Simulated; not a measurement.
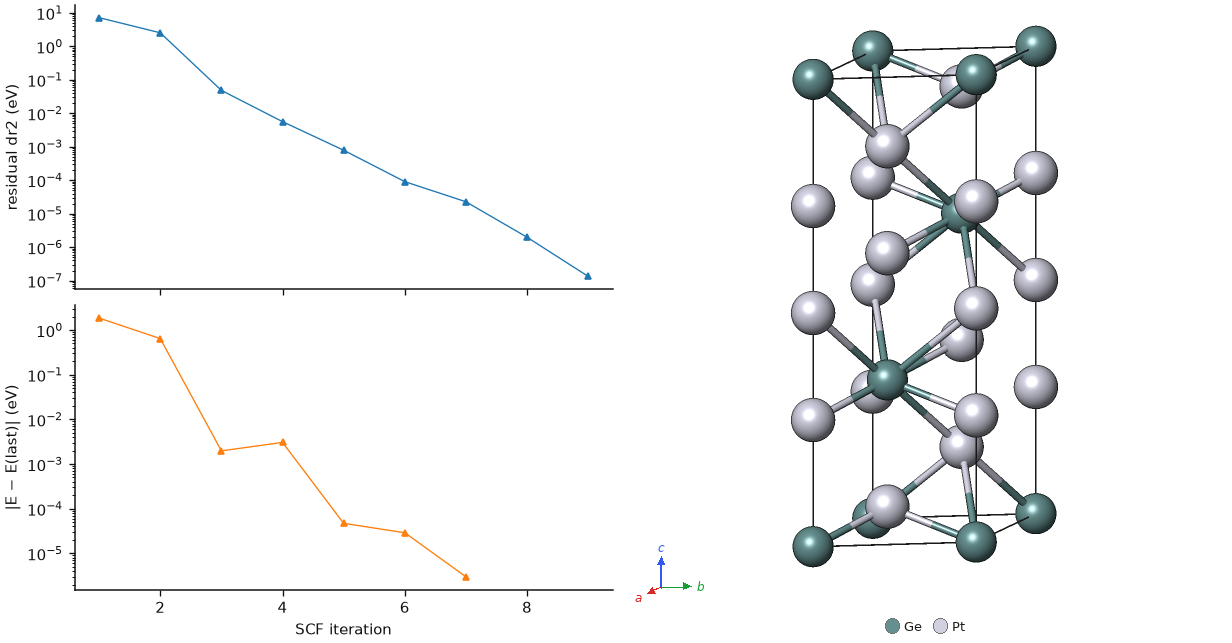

Beside the plot: the structure in its conventional cell.

The plot shows the SCF iterations of a calculation: density residual dr2, distance of the Harris–Foulkes energy from its last value. Energy differences below 3 × 10⁻⁶ eV aren't drawn.

GePt3 (4 atoms in the cell), run with an electronic-structure code.

```
crystal:
  lattice:
    - [2.1346912815, 1.232464586, 4.099712305]
    - [-2.1346912815, 1.232464586, 4.099712305]
    - [0.0, -2.464929172, 4.0997123051]
  atoms:
    - { symbol: Ge, position: [0.0, 0.0, 0.0] }
    - { symbol: Pt, position: [0.7289028492, 0.7289028492, 0.7289028492] }
    - { symbol: Pt, position: [0.2710971508, 0.2710971508, 0.2710971508] }
    - { symbol: Pt, position: [0.5, 0.5, 0.5] }
kpoints:
  mp_grid: { grid: [12, 12, 12] }
hamiltonian:
  xc: pbesol
  pseudopotentials: { kind: paw_fr }
scf:
  occupations: { method: gaussian, width: 0.1 }
output:
  forces: true
  eigenvalues: true
  stress: true
magnetization:
  noncollinear: true
  spin_orbit: true
```

Command:
```bash
dft run input.yaml --threads 1 --pin off --max-ram 2560MiB --backend cpu --events-out ev --progress --plain --runs-dir out
```

**Did the calculation converge?**

It did not finish: the time limit cut it off after 9 iterations. The residual is still falling at the last step (down to 1.3 × 10⁻⁷).

Cost: the run behind this (4 atoms in its input) was stopped at its time limit after 64 s of wall time on one thread of Intel Xeon 6975P-C (Granite Rapids), with a peak memory of 1.5 GiB. The host was shared, and the program was a development build.
